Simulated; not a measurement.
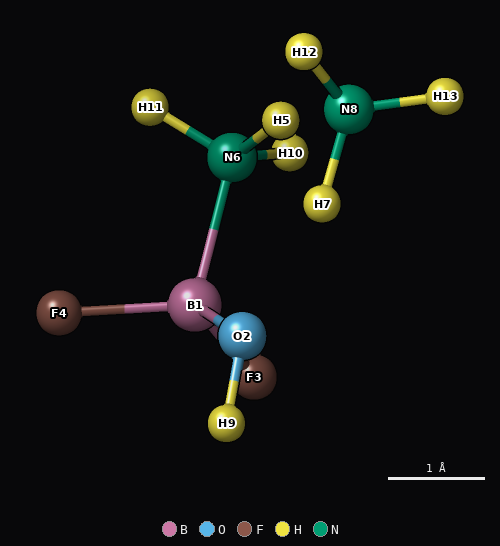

Figure 1. The structure as given in the input (ball-and-stick view, seen at a tilt; atoms are numbered from 1 in the order of the input).

Molecular dynamics, with input and output: BN₂H₇OF₂ (part 1 of 3)

The run: molecular dynamics of BN₂H₇OF₂. Method and program: RKS CAM-B3LYP-D4/6-31G.

It belongs to a series of runs on one base structure; here: dynamics from the highest image of the converged band. Figures and captions count atoms from 1; the log counts them from 0 in places.

Output:
```
Engine: dft, x86_64-unknown-linux-gnu
Functional definition: CAM-B3LYP
  parameter alpha = 0.19
  parameter beta = 0.46
  parameter omega = 0.33/bohr
  parameter ac = 0.81
  exchange = (1 - alpha - beta)*b88_x + beta*b88_x_sr(omega) + alpha*exact_x + beta*exact_x_lr(omega)
  correlation = (1 - ac)*vwn5_c + ac*lyp_c
929 factors; integrals over basis functions are off by at most 1.6e-4 eV
367 factors; integrals over basis functions are off by at most 3.5e-7 eV
mean field evaluation 1: about -11241.3135 eV, gradient 7.2e1 eV
mean field evaluation 2: about -11241.0051 eV, gradient 7.5e1 eV
mean field evaluation 4: about -11250.4073 eV, gradient 2.3e0 eV
mean field evaluation 8: about -11250.4048 eV, gradient 1.2e-1 eV
mean field -11250.40481210 eV, -413.4447510464 hartree, gradient 3.2e-5 eV, S^2 0.000000; 0 other end points of the search recorded, 0 dependent functions left out
the calculation of the forces begins
reference -11250.40491757 eV, -413.4447549224 hartree; 26, 26 occupied and 42, 42 virtual orbitals, 929 factors
md step     0: t =     0.00 fs  T =   300.0 K  F+E_penalty+E_count = -11250.57452556 eV  E_kin = 0.426558 eV  conserved = -11250.14796756 eV  (23 SCF iters)
these checks for a lower state are left out or cut short: starts, cluster_reference, orbital_swaps, neighbouring_geometries, increment
929 factors; integrals over basis functions are off by at most 1.6e-4 eV
367 factors; integrals over basis functions are off by at most 3.4e-7 eV
mean field evaluation 16: about -11250.4042 eV, gradient 4.1e-3 eV
mean field -11250.39220497 eV, -413.4442877431 hartree, gradient 2.4e-5 eV, S^2 0.000000; 0 other end points of the search recorded, 0 dependent functions left out
the calculation of the forces begins
reference -11250.39231086 eV, -413.4442916344 hartree; 26, 26 occupied and 42, 42 virtual orbitals, 929 factors
md step     1: t =     0.50 fs  T =   291.3 K  F+E_penalty+E_count = -11250.56189674 eV  E_kin = 0.414237 eV  conserved = -11250.14765926 eV  (26 SCF iters, 3 dispersion substeps)
[... from here on the SCF iterations and repeated set-up lines of each step are left out, up to the last step ...]
md step     2: t =     1.00 fs  T =   268.3 K  F+E_penalty+E_count = -11250.52848449 eV  E_kin = 0.381520 eV  conserved = -11250.14696466 eV  (27 SCF iters, 3 dispersion substeps)
md step     3: t =     1.50 fs  T =   238.3 K  F+E_penalty+E_count = -11250.48501854 eV  E_kin = 0.338848 eV  conserved = -11250.14617045 eV  (25 SCF iters, 3 dispersion substeps)
md step     4: t =     2.00 fs  T =   209.8 K  F+E_penalty+E_count = -11250.44387113 eV  E_kin = 0.298298 eV  conserved = -11250.14557311 eV  (26 SCF iters, 3 dispersion substeps)
md step     5: t =     2.50 fs  T =   189.2 K  F+E_penalty+E_count = -11250.41439340 eV  E_kin = 0.269024 eV  conserved = -11250.14536941 eV  (25 SCF iters, 3 dispersion substeps)
md step     6: t =     3.00 fs  T =   178.8 K  F+E_penalty+E_count = -11250.39980999 eV  E_kin = 0.254225 eV  conserved = -11250.14558541 eV  (25 SCF iters, 3 dispersion substeps)
md step     7: t =     3.50 fs  T =   176.3 K  F+E_penalty+E_count = -11250.39677543 eV  E_kin = 0.250691 eV  conserved = -11250.14608448 eV  (25 SCF iters, 3 dispersion substeps)
md step     8: t =     4.00 fs  T =   176.4 K  F+E_penalty+E_count = -11250.39749309 eV  E_kin = 0.250853 eV  conserved = -11250.14664034 eV  (25 SCF iters, 3 dispersion substeps)
md step     9: t =     4.50 fs  T =   173.2 K  F+E_penalty+E_count = -11250.39330204 eV  E_kin = 0.246283 eV  conserved = -11250.14701868 eV  (25 SCF iters, 3 dispersion substeps)
md step    10: t =     5.00 fs  T =   162.7 K  F+E_penalty+E_count = -11250.37843495 eV  E_kin = 0.231398 eV  conserved = -11250.14703697 eV  (28 SCF iters, 3 dispersion substeps)
md step    11: t =     5.50 fs  T =   145.1 K  F+E_penalty+E_count = -11250.35287372 eV  E_kin = 0.206242 eV  conserved = -11250.14663145 eV  (28 SCF iters, 3 dispersion substeps)
md step    12: t =     6.00 fs  T =   124.7 K  F+E_penalty+E_count = -11250.32321679 eV  E_kin = 0.177288 eV  conserved = -11250.14592878 eV  (28 SCF iters, 3 dispersion substeps)
md step    13: t =     6.50 fs  T =   109.2 K  F+E_penalty+E_count = -11250.30052865 eV  E_kin = 0.155272 eV  conserved = -11250.14525684 eV  (28 SCF iters, 3 dispersion substeps)
md step    14: t =     7.00 fs  T =   105.6 K  F+E_penalty+E_count = -11250.29520287 eV  E_kin = 0.150201 eV  conserved = -11250.14500236 eV  (23 SCF iters, 3 dispersion substeps)
md step    15: t =     7.50 fs  T =   116.6 K  F+E_penalty+E_count = -11250.31110206 eV  E_kin = 0.165745 eV  conserved = -11250.14535709 eV  (23 SCF iters, 3 dispersion substeps)
md step    16: t =     8.00 fs  T =   138.2 K  F+E_penalty+E_count = -11250.34272581 eV  E_kin = 0.196566 eV  conserved = -11250.14615985 eV  (27 SCF iters, 3 dispersion substeps)
md step    17: t =     8.50 fs  T =   162.2 K  F+E_penalty+E_count = -11250.37765701 eV  E_kin = 0.230657 eV  conserved = -11250.14699958 eV  (25 SCF iters, 3 dispersion substeps)
md step    18: t =     9.00 fs  T =   179.5 K  F+E_penalty+E_count = -11250.40277878 eV  E_kin = 0.255294 eV  conserved = -11250.14748449 eV  (28 SCF iters, 3 dispersion substeps)
md step    19: t =     9.50 fs  T =   184.9 K  F+E_penalty+E_count = -11250.41031272 eV  E_kin = 0.262867 eV  conserved = -11250.14744527 eV  (28 SCF iters, 3 dispersion substeps)
md step    20: t =    10.00 fs  T =   178.4 K  F+E_penalty+E_count = -11250.40055764 eV  E_kin = 0.253590 eV  conserved = -11250.14696758 eV  (28 SCF iters, 3 dispersion substeps)
md step    21: t =    10.50 fs  T =   164.8 K  F+E_penalty+E_count = -11250.38069293 eV  E_kin = 0.234389 eV  conserved = -11250.14630432 eV  (28 SCF iters, 3 dispersion substeps)
md step    22: t =    11.00 fs  T =   151.3 K  F+E_penalty+E_count = -11250.36090828 eV  E_kin = 0.215161 eV  conserved = -11250.14574742 eV  (28 SCF iters, 3 dispersion substeps)
md step    23: t =    11.50 fs  T =   143.7 K  F+E_penalty+E_count = -11250.34985715 eV  E_kin = 0.204350 eV  conserved = -11250.14550669 eV  (28 SCF iters, 3 dispersion substeps)
md step    24: t =    12.00 fs  T =   144.7 K  F+E_penalty+E_count = -11250.35134926 eV  E_kin = 0.205713 eV  conserved = -11250.14563616 eV  (28 SCF iters, 3 dispersion substeps)
md step    25: t =    12.50 fs  T =   152.9 K  F+E_penalty+E_count = -11250.36343955 eV  E_kin = 0.217401 eV  conserved = -11250.14603862 eV  (28 SCF iters, 3 dispersion substeps)
md step    26: t =    13.00 fs  T =   164.1 K  F+E_penalty+E_count = -11250.37987613 eV  E_kin = 0.233341 eV  conserved = -11250.14653483 eV  (27 SCF iters, 3 dispersion substeps)
md step    27: t =    13.50 fs  T =   173.0 K  F+E_penalty+E_count = -11250.39291767 eV  E_kin = 0.245982 eV  conserved = -11250.14693517 eV  (27 SCF iters, 3 dispersion substeps)
md step    28: t =    14.00 fs  T =   175.3 K  F+E_penalty+E_count = -11250.39636312 eV  E_kin = 0.249271 eV  conserved = -11250.14709165 eV  (28 SCF iters, 3 dispersion substeps)
md step    29: t =    14.50 fs  T =   169.5 K  F+E_penalty+E_count = -11250.38791520 eV  E_kin = 0.240979 eV  conserved = -11250.14693571 eV  (28 SCF iters, 3 dispersion substeps)
md step    30: t =    15.00 fs  T =   157.3 K  F+E_penalty+E_count = -11250.37023132 eV  E_kin = 0.223721 eV  conserved = -11250.14650983 eV  (28 SCF iters, 3 dispersion substeps)
md step    31: t =    15.50 fs  T =   143.6 K  F+E_penalty+E_count = -11250.35015908 eV  E_kin = 0.204178 eV  conserved = -11250.14598123 eV  (28 SCF iters, 3 dispersion substeps)
md step    32: t =    16.00 fs  T =   133.9 K  F+E_penalty+E_count = -11250.33603830 eV  E_kin = 0.190440 eV  conserved = -11250.14559875 eV  (28 SCF iters, 3 dispersion substeps)
md step    33: t =    16.50 fs  T =   132.4 K  F+E_penalty+E_count = -11250.33380954 eV  E_kin = 0.188226 eV  conserved = -11250.14558387 eV  (28 SCF iters, 3 dispersion substeps)
md step    34: t =    17.00 fs  T =   139.0 K  F+E_penalty+E_count = -11250.34366185 eV  E_kin = 0.197673 eV  conserved = -11250.14598884 eV  (27 SCF iters, 3 dispersion substeps)
md step    35: t =    17.50 fs  T =   149.6 K  F+E_penalty+E_count = -11250.35932357 eV  E_kin = 0.212695 eV  conserved = -11250.14662862 eV  (26 SCF iters, 3 dispersion substeps)
md step    36: t =    18.00 fs  T =   157.4 K  F+E_penalty+E_count = -11250.37092630 eV  E_kin = 0.223753 eV  conserved = -11250.14717354 eV  (28 SCF iters, 3 dispersion substeps)
md step    37: t =    18.50 fs  T =   156.6 K  F+E_penalty+E_count = -11250.37002462 eV  E_kin = 0.222677 eV  conserved = -11250.14734721 eV  (28 SCF iters, 3 dispersion substeps)
md step    38: t =    19.00 fs  T =   145.4 K  F+E_penalty+E_count = -11250.35383376 eV  E_kin = 0.206757 eV  conserved = -11250.14707651 eV  (28 SCF iters, 3 dispersion substeps)
md step    39: t =    19.50 fs  T =   126.5 K  F+E_penalty+E_count = -11250.32640135 eV  E_kin = 0.179892 eV  conserved = -11250.14650891 eV  (28 SCF iters, 3 dispersion substeps)
md step    40: t =    20.00 fs  T =   105.8 K  F+E_penalty+E_count = -11250.29638952 eV  E_kin = 0.150471 eV  conserved = -11250.14591831 eV  (28 SCF iters, 3 dispersion substeps)
md step    41: t =    20.50 fs  T =    89.5 K  F+E_penalty+E_count = -11250.27288415 eV  E_kin = 0.127325 eV  conserved = -11250.14555949 eV  (28 SCF iters, 3 dispersion substeps)
md step    42: t =    21.00 fs  T =    81.5 K  F+E_penalty+E_count = -11250.26146127 eV  E_kin = 0.115916 eV  conserved = -11250.14554572 eV  (28 SCF iters, 3 dispersion substeps)
md step    43: t =    21.50 fs  T =    82.0 K  F+E_penalty+E_count = -11250.26239998 eV  E_kin = 0.116586 eV  conserved = -11250.14581425 eV  (28 SCF iters, 3 dispersion substeps)
md step    44: t =    22.00 fs  T =    88.2 K  F+E_penalty+E_count = -11250.27158991 eV  E_kin = 0.125399 eV  conserved = -11250.14619117 eV  (28 SCF iters, 3 dispersion substeps)
md step    45: t =    22.50 fs  T =    96.1 K  F+E_penalty+E_count = -11250.28318501 eV  E_kin = 0.136688 eV  conserved = -11250.14649731 eV  (28 SCF iters, 3 dispersion substeps)
md step    46: t =    23.00 fs  T =   102.5 K  F+E_penalty+E_count = -11250.29241408 eV  E_kin = 0.145790 eV  conserved = -11250.14662413 eV  (28 SCF iters, 3 dispersion substeps)
md step    47: t =    23.50 fs  T =   106.0 K  F+E_penalty+E_count = -11250.29733115 eV  E_kin = 0.150773 eV  conserved = -11250.14655847 eV  (28 SCF iters, 3 dispersion substeps)
md step    48: t =    24.00 fs  T =   107.4 K  F+E_penalty+E_count = -11250.29907295 eV  E_kin = 0.152711 eV  conserved = -11250.14636157 eV  (28 SCF iters, 3 dispersion substeps)
md step    49: t =    24.50 fs  T =   108.9 K  F+E_penalty+E_count = -11250.30091881 eV  E_kin = 0.154796 eV  conserved = -11250.14612256 eV  (28 SCF iters, 3 dispersion substeps)
md step    50: t =    25.00 fs  T =   113.2 K  F+E_penalty+E_count = -11250.30682608 eV  E_kin = 0.160893 eV  conserved = -11250.14593285 eV  (28 SCF iters, 3 dispersion substeps)
md step    51: t =    25.50 fs  T =   122.4 K  F+E_penalty+E_count = -11250.31987665 eV  E_kin = 0.173986 eV  conserved = -11250.14589097 eV  (28 SCF iters, 3 dispersion substeps)
md step    52: t =    26.00 fs  T =   136.9 K  F+E_penalty+E_count = -11250.34067937 eV  E_kin = 0.194597 eV  conserved = -11250.14608248 eV  (28 SCF iters, 3 dispersion substeps)
md step    53: t =    26.50 fs  T =   154.5 K  F+E_penalty+E_count = -11250.36614500 eV  E_kin = 0.219652 eV  conserved = -11250.14649261 eV  (27 SCF iters, 3 dispersion substeps)
md step    54: t =    27.00 fs  T =   170.8 K  F+E_penalty+E_count = -11250.38985569 eV  E_kin = 0.242905 eV  conserved = -11250.14695050 eV  (25 SCF iters, 3 dispersion substeps)
md step    55: t =    27.50 fs  T =   181.1 K  F+E_penalty+E_count = -11250.40470711 eV  E_kin = 0.257490 eV  conserved = -11250.14721672 eV  (28 SCF iters, 3 dispersion substeps)
md step    56: t =    28.00 fs  T =   182.4 K  F+E_penalty+E_count = -11250.40650134 eV  E_kin = 0.259347 eV  conserved = -11250.14715421 eV  (29 SCF iters, 3 dispersion substeps)
md step    57: t =    28.50 fs  T =   175.3 K  F+E_penalty+E_count = -11250.39600748 eV  E_kin = 0.249183 eV  conserved = -11250.14682407 eV  (28 SCF iters, 3 dispersion substeps)
md step    58: t =    29.00 fs  T =   162.9 K  F+E_penalty+E_count = -11250.37807908 eV  E_kin = 0.231648 eV  conserved = -11250.14643128 eV  (28 SCF iters, 3 dispersion substeps)
md step    59: t =    29.50 fs  T =   149.4 K  F+E_penalty+E_count = -11250.35859966 eV  E_kin = 0.212421 eV  conserved = -11250.14617876 eV  (28 SCF iters, 3 dispersion substeps)
md step    60: t =    30.00 fs  T =   137.3 K  F+E_penalty+E_count = -11250.34143033 eV  E_kin = 0.195291 eV  conserved = -11250.14613908 eV  (28 SCF iters, 3 dispersion substeps)
md step    61: t =    30.50 fs  T =   127.3 K  F+E_penalty+E_count = -11250.32726084 eV  E_kin = 0.181025 eV  conserved = -11250.14623601 eV  (28 SCF iters, 3 dispersion substeps)
md step    62: t =    31.00 fs  T =   118.4 K  F+E_penalty+E_count = -11250.31469135 eV  E_kin = 0.168364 eV  conserved = -11250.14632698 eV  (27 SCF iters, 3 dispersion substeps)
md step    63: t =    31.50 fs  T =   109.7 K  F+E_penalty+E_count = -11250.30235059 eV  E_kin = 0.156038 eV  conserved = -11250.14631216 eV  (27 SCF iters, 3 dispersion substeps)
md step    64: t =    32.00 fs  T =   101.4 K  F+E_penalty+E_count = -11250.29041390 eV  E_kin = 0.144215 eV  conserved = -11250.14619859 eV  (28 SCF iters, 3 dispersion substeps)
md step    65: t =    32.50 fs  T =    94.6 K  F+E_penalty+E_count = -11250.28054743 eV  E_kin = 0.134465 eV  conserved = -11250.14608240 eV  (28 SCF iters, 3 dispersion substeps)
md step    66: t =    33.00 fs  T =    90.4 K  F+E_penalty+E_count = -11250.27453168 eV  E_kin = 0.128474 eV  conserved = -11250.14605814 eV  (28 SCF iters, 3 dispersion substeps)
md step    67: t =    33.50 fs  T =    89.2 K  F+E_penalty+E_count = -11250.27290954 eV  E_kin = 0.126791 eV  conserved = -11250.14611869 eV  (28 SCF iters, 3 dispersion substeps)
md step    68: t =    34.00 fs  T =    90.7 K  F+E_penalty+E_count = -11250.27507423 eV  E_kin = 0.128918 eV  conserved = -11250.14615597 eV  (27 SCF iters, 3 dispersion substeps)
md step    69: t =    34.50 fs  T =    94.7 K  F+E_penalty+E_count = -11250.28075727 eV  E_kin = 0.134671 eV  conserved = -11250.14608585 eV  (28 SCF iters, 3 dispersion substeps)
md step    70: t =    35.00 fs  T =   102.1 K  F+E_penalty+E_count = -11250.29114283 eV  E_kin = 0.145175 eV  conserved = -11250.14596778 eV  (28 SCF iters, 3 dispersion substeps)
md step    71: t =    35.50 fs  T =   113.9 K  F+E_penalty+E_count = -11250.30797134 eV  E_kin = 0.162010 eV  conserved = -11250.14596165 eV  (28 SCF iters, 3 dispersion substeps)
md step    72: t =    36.00 fs  T =   130.2 K  F+E_penalty+E_count = -11250.33126595 eV  E_kin = 0.185111 eV  conserved = -11250.14615509 eV  (25 SCF iters, 3 dispersion substeps)
md step    73: t =    36.50 fs  T =   148.9 K  F+E_penalty+E_count = -11250.35810754 eV  E_kin = 0.211648 eV  conserved = -11250.14645970 eV  (27 SCF iters, 3 dispersion substeps)
md step    74: t =    37.00 fs  T =   166.8 K  F+E_penalty+E_count = -11250.38390300 eV  E_kin = 0.237206 eV  conserved = -11250.14669673 eV  (27 SCF iters, 3 dispersion substeps)
md step    75: t =    37.50 fs  T =   181.6 K  F+E_penalty+E_count = -11250.40496244 eV  E_kin = 0.258198 eV  conserved = -11250.14676442 eV  (27 SCF iters, 3 dispersion substeps)
md step    76: t =    38.00 fs  T =   192.2 K  F+E_penalty+E_count = -11250.42001183 eV  E_kin = 0.273301 eV  conserved = -11250.14671051 eV  (27 SCF iters, 3 dispersion substeps)
md step    77: t =    38.50 fs  T =   199.0 K  F+E_penalty+E_count = -11250.42957096 eV  E_kin = 0.282913 eV  conserved = -11250.14665763 eV  (27 SCF iters, 3 dispersion substeps)
md step    78: t =    39.00 fs  T =   202.2 K  F+E_penalty+E_count = -11250.43423053 eV  E_kin = 0.287557 eV  conserved = -11250.14667370 eV  (27 SCF iters, 3 dispersion substeps)
md step    79: t =    39.50 fs  T =   201.8 K  F+E_penalty+E_count = -11250.43368088 eV  E_kin = 0.286967 eV  conserved = -11250.14671388 eV  (27 SCF iters, 3 dispersion substeps)
md step    80: t =    40.00 fs  T =   197.4 K  F+E_penalty+E_count = -11250.42734812 eV  E_kin = 0.280671 eV  conserved = -11250.14667686 eV  (27 SCF iters, 3 dispersion substeps)
md step    81: t =    40.50 fs  T =   189.4 K  F+E_penalty+E_count = -11250.41584324 eV  E_kin = 0.269331 eV  conserved = -11250.14651212 eV  (27 SCF iters, 3 dispersion substeps)
md step    82: t =    41.00 fs  T =   179.6 K  F+E_penalty+E_count = -11250.40166060 eV  E_kin = 0.255376 eV  conserved = -11250.14628430 eV  (27 SCF iters, 3 dispersion substeps)
md step    83: t =    41.50 fs  T =   170.2 K  F+E_penalty+E_count = -11250.38820351 eV  E_kin = 0.242068 eV  conserved = -11250.14613596 eV  (27 SCF iters, 3 dispersion substeps)
md step    84: t =    42.00 fs  T =   162.8 K  F+E_penalty+E_count = -11250.37769118 eV  E_kin = 0.231518 eV  conserved = -11250.14617363 eV  (28 SCF iters, 3 dispersion substeps)
md step    85: t =    42.50 fs  T =   157.0 K  F+E_penalty+E_count = -11250.36963141 eV  E_kin = 0.223267 eV  conserved = -11250.14636428 eV  (28 SCF iters, 3 dispersion substeps)
md step    86: t =    43.00 fs  T =   151.1 K  F+E_penalty+E_count = -11250.36132761 eV  E_kin = 0.214781 eV  conserved = -11250.14654618 eV  (28 SCF iters, 3 dispersion substeps)
md step    87: t =    43.50 fs  T =   143.3 K  F+E_penalty+E_count = -11250.35024832 eV  E_kin = 0.203692 eV  conserved = -11250.14655594 eV  (28 SCF iters, 3 dispersion substeps)
md step    88: t =    44.00 fs  T =   133.6 K  F+E_penalty+E_count = -11250.33639824 eV  E_kin = 0.190030 eV  conserved = -11250.14636834 eV  (28 SCF iters, 3 dispersion substeps)
md step    89: t =    44.50 fs  T =   124.2 K  F+E_penalty+E_count = -11250.32267248 eV  E_kin = 0.176553 eV  conserved = -11250.14611967 eV  (28 SCF iters, 3 dispersion substeps)
md step    90: t =    45.00 fs  T =   117.4 K  F+E_penalty+E_count = -11250.31286974 eV  E_kin = 0.166886 eV  conserved = -11250.14598422 eV  (29 SCF iters, 3 dispersion substeps)
md step    91: t =    45.50 fs  T =   114.7 K  F+E_penalty+E_count = -11250.30914303 eV  E_kin = 0.163122 eV  conserved = -11250.14602096 eV  (26 SCF iters, 3 dispersion substeps)
md step    92: t =    46.00 fs  T =   116.0 K  F+E_penalty+E_count = -11250.31108102 eV  E_kin = 0.164934 eV  conserved = -11250.14614749 eV  (28 SCF iters, 3 dispersion substeps)
```

Run time: the CAM-B3LYP-D4/6-31G dynamics run behind this (13 atoms in its input) took 5.7 min of wall time on 2 threads of Intel Xeon Platinum 8488C (Sapphire Rapids), with a peak memory of 0.21 GiB. The command was `dft run input.yaml --threads 2 --pin off --max-ram 3072MiB --backend cpu --events-out ev --progress --plain --runs-dir out`. The host was shared, and the program was a development build.
